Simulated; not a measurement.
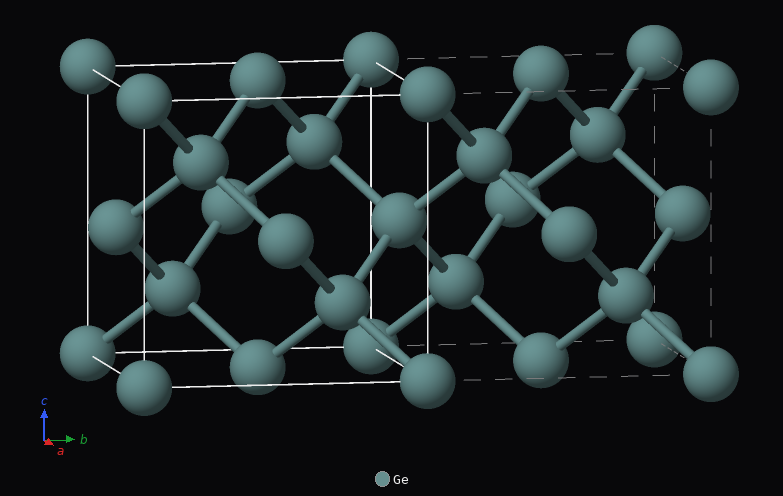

A ball-and-stick rendering, viewed slightly off an axis. The solid box is one conventional unit cell, and 1×2×1 cells are shown.

Ge, space group Fd-3m (No. 227), a = 5.50 Å, b = 5.50 Å, c = 5.50 Å, α = 90.00°, β = 90.00°, γ = 90.00°.

Method used: DFT, r2SCAN, plane waves, PAW. It ran with wavefunction cutoff 500 eV, k-points about 0.33 Å⁻¹ apart, no spin polarisation.

**What is the band gap, if any?**

A semiconductor at this level, with a gap of 0.76 eV, indirect; the smallest direct gap is 1.28 eV.

**What is the optical dielectric constant?**

ε∞ averages 14.5.

The cell started as a structure type filled with this element by a generator (whether the element takes this form wasn't checked). The cell was then strained or its atoms displaced on purpose. It was the input of a calculation with the program.

Run time: the run behind this (2 atoms in its input) needed 27 s of wall time on 2 threads of AMD EPYC 7R13 (Zen 3), with a peak memory of 1 GiB. The host was shared, and the program was a development build.
